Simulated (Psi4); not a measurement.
# C4H8O2 (1,4-dioxane): wB97X/6-31G(d) (spherical functions)

Aim: the vertical ionisation energy of C4H8O2 (1,4-dioxane) at wB97X/6-31G* (spherical functions), from 2 runs. 

The calculation is run with Psi4 1.11.

3 further runs of the same task are left out: 3 set aside as unsound or not needed. Runs told in other sessions of the task aren't counted.

## 1. The system as given

The species is C4H8O2 (14 atoms), meant as a singlet with charge 0. SMILES: `C1COCCO1`. The coordinates come from a PBE0-D4/def2-TZVP relaxation. This is one conformer, not always the lowest.

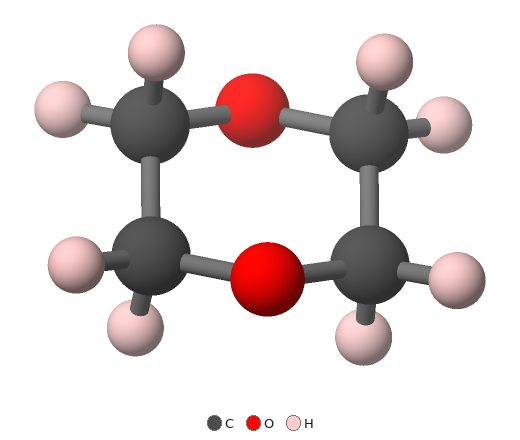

Viewed from a chosen angle; carbon dark grey, oxygen red, hydrogen pink.

## 2. The energy at wB97X/6-31G(d) (spherical functions)

Input file input.in:

```
memory 2200 mb

molecule {
  0 1
  C      0.075620     1.378970     0.084180
  C      1.271750     0.472860     0.270990
  O      0.873400    -0.783850     0.773660
  C     -0.075620    -1.378970    -0.084180
  C     -1.271750    -0.472860    -0.270990
  O     -0.873400     0.783850    -0.773660
  H     -0.382830     1.588760     1.062700
  H      0.372440     2.325260    -0.373450
  H      1.789570     0.344670    -0.691890
  H      1.973270     0.898690     0.991770
  H     -0.372440    -2.325260     0.373450
  H      0.382830    -1.588760    -1.062700
  H     -1.973260    -0.898690    -0.991770
  H     -1.789560    -0.344670     0.691890
  symmetry c1
}

set reference rks
set puream true
set e_convergence 1e-09
set d_convergence 1e-08
set scf_type pk
set dft_radial_points 99
set dft_spherical_points 590

energy_value = energy('wb97x/6-31G*')
```

Launch:

```bash
$ psi4 input.in input.out -n 1
```

input.out:

```text
[...]
  Running in c1 symmetry.
[...]
  Nuclear repulsion =  265.826298846471218
[...]
  Multiplicity = 1
[...]
  Nalpha       = 24
  Nbeta        = 24
[...]
    Number of basis functions: 100
[...]
   @RKS iter   1:  -307.44731556869772   -4.36006e-01   5.15411e-03 ADIIS/DIIS
[...]
   @RKS iter  10:  -307.57867189471472   -1.46088e-11   5.59759e-09 DIIS
[...]
    Orbital Energies [Eh]
    ---------------------
    Doubly Occupied:
       1A    -19.213302     2A    -19.213267     3A    -10.306044
       4A    -10.306009     5A    -10.305908     6A    -10.305882
       7A     -1.187926     8A     -1.146360     9A     -0.911850
      10A     -0.821226    11A     -0.787851    12A     -0.698925
      13A     -0.624162    14A     -0.588921    15A     -0.588823
      16A     -0.587830    17A     -0.557918    18A     -0.504715
      19A     -0.472167    20A     -0.470256    21A     -0.464116
      22A     -0.399775    23A     -0.383569    24A     -0.334136
[...]
  @RKS Final Energy:  -307.57867189471472
   => Energetics <=
    Nuclear Repulsion Energy =            265.8262988464712180
    One-Electron Energy =                -945.0705172015270819
    Two-Electron Energy =                 400.8759718131333329
    DFT Exchange-Correlation Energy =     -29.2104253527921891
    Empirical Dispersion Energy =           0.0000000000000000
    VV10 Nonlocal Energy =                  0.0000000000000000
    Total Energy =                       -307.5786718947147165
[...]
 Multipole Moments:
 ------------------------------------------------------------------------------------
     Multipole            Electronic (a.u.)      Nuclear  (a.u.)        Total (a.u.)
 ------------------------------------------------------------------------------------
 L = 1.  Multiply by 2.5417464519 to convert [e a0] to [Debye]
 Dipole X            :         -0.0000184            0.0000170           -0.0000014
 Dipole Y            :         -0.0000010           -0.0000000           -0.0000010
 Dipole Z            :         -0.0000002           -0.0000000           -0.0000002
 Magnitude           :                                                    0.0000017
[...]
```

Run time: 36 s. Hardware: 1 thread of AMD EPYC 7B13 (Zen 3), shared host; peak memory 1.2 GiB.

## 3. The doublet cation: energy and gradient at U-wB97X/6-31G(d) (spherical functions)

Input file run_ase.py:

```python
import numpy as np
from ase.calculators.psi4 import Psi4
from ase import Atoms

mol = Atoms(['C', 'C', 'O', 'C', 'C', 'O', 'H', 'H', 'H', 'H', 'H', 'H', 'H', 'H'], positions=[
    [0.075620, 1.378970, 0.084180],
    [1.271750, 0.472860, 0.270990],
    [0.873400, -0.783850, 0.773660],
    [-0.075620, -1.378970, -0.084180],
    [-1.271750, -0.472860, -0.270990],
    [-0.873400, 0.783850, -0.773660],
    [-0.382830, 1.588760, 1.062700],
    [0.372440, 2.325260, -0.373450],
    [1.789570, 0.344670, -0.691890],
    [1.973270, 0.898690, 0.991770],
    [-0.372440, -2.325260, 0.373450],
    [0.382830, -1.588760, -1.062700],
    [-1.973260, -0.898690, -0.991770],
    [-1.789560, -0.344670, 0.691890],
])
calc = Psi4(atoms=mol, method='wb97x', basis='6-31G*', memory='2200MB', num_threads=1, charge=1, multiplicity=2, label='psi4-calc', reference='uks')
calc.psi4.set_options({'puream': True, 'e_convergence': 1e-09, 'd_convergence': 1e-08, 'scf_type': 'pk', 'dft_radial_points': 99, 'dft_spherical_points': 590, 'maxiter': 100})
mol.calc = calc

forces = mol.get_forces()
print(f'energy: {mol.get_potential_energy():.6f} eV')
print('forces / eV A^-1')
print(np.round(forces, 5))
```

Launch:

```bash
$ python run_ase.py
```

psi4-calc.dat, cut to the lines that bear on the results:

```text
[...]
  Running in c1 symmetry.
[...]
  Nuclear repulsion =  265.826298846471218
[...]
  Multiplicity = 2
[...]
  Nalpha       = 24
  Nbeta        = 23
[...]
    Number of basis functions: 100
[...]
   @UKS iter   1:  -307.18287148958700   -1.71562e-01   3.26091e-03 DIIS/ADIIS
[...]
   @UKS iter  14:  -307.24351683366774   -6.53699e-12   6.04194e-09 DIIS
[...]
   @S^2 Observed:                7.555962202E-01
[...]
  @UKS Final Energy:  -307.24351683366774
   => Energetics <=
    Nuclear Repulsion Energy =            265.8262988464712180
    One-Electron Energy =                -933.2905681682436807
    Two-Electron Energy =                 389.2205061255727401
    DFT Exchange-Correlation Energy =     -28.9997536374680109
    Empirical Dispersion Energy =           0.0000000000000000
    VV10 Nonlocal Energy =                  0.0000000000000000
    Total Energy =                       -307.2435168336677407
  UHF NO Occupations:
  HONO-2 :   22  A 1.9997374
  HONO-1 :   23  A 1.9980305
[...]
 Multipole Moments:
[...]
  -Total Gradient:
     Atom            X                  Y                   Z
    ------   -----------------  -----------------  -----------------
       1        0.040202802084    -0.028781027590     0.003752464716
       2       -0.039097752323     0.030300350747    -0.003452184168
       3        0.020785396775    -0.018162757867     0.015865892575
       4       -0.040203608465     0.028781010467    -0.003752485765
       5        0.039092659610    -0.030301699983     0.003451986201
       6       -0.020785434070     0.018162857725    -0.015865765778
       7       -0.001866856961     0.003795731895     0.000427736204
       8       -0.003348076450     0.001753367655     0.001000150639
       9        0.004210046060    -0.000579136128     0.000184858127
      10        0.002891478351    -0.002381102976    -0.001122387987
      11        0.003348133525    -0.001753378677    -0.001000179364
      12        0.001866831256    -0.003795745656    -0.000427730228
[...]
```

The script printed:

```text
energy: -8360.521940 eV
forces / eV A^-1
[[-2.06731  1.47998 -0.19296]
 [ 2.01049 -1.55811  0.17752]
 [-1.06883  0.93397 -0.81586]
 [ 2.06735 -1.47998  0.19296]
 [-2.01023  1.55818 -0.17751]
 [ 1.06883 -0.93397  0.81585]
 [ 0.096   -0.19518 -0.022  ]
 [ 0.17217 -0.09016 -0.05143]
 [-0.21649  0.02978 -0.00951]
 [-0.14869  0.12244  0.05772]
 [-0.17217  0.09016  0.05143]
 [-0.096    0.19519  0.02199]
 [ 0.1485  -0.12252 -0.05782]
 [ 0.21637 -0.02977  0.00961]]
```

Wall time 88 s (1 thread of AMD EPYC 7B13 (Zen 3), shared host); peak memory 1.2 GiB.

## 4. Results

At wB97X/6-31G* (spherical functions):

| quantity | value |
| --- | --- |
| singlet C4H8O2: total energy | -307.57867 Eh |
| singlet C4H8O2: dipole moment | 0.00 D |
| singlet C4H8O2: HOMO energy | -9.09 eV |
| singlet C4H8O2: LUMO energy | 5.27 eV |
| singlet C4H8O2: HOMO–LUMO gap | 14.36 eV |
| doublet cation: total energy | -307.24352 Eh |
| doublet cation: HOMO energy (highest over α and β) | -16.26 eV |
| doublet cation: LUMO energy (lowest over α and β) | -9.16 eV |
| doublet cation: ⟨S²⟩ | 0.756 |
| doublet cation: largest force on an atom | 2.550 eV/Å |
| vertical ionisation energy (to the doublet cation) | 9.120 eV |

Removing an electron at fixed nuclei costs 9.12 eV (880 kJ/mol). The negative HOMO energy of the first species, 9.09 eV, lies 0.03 eV below that difference.
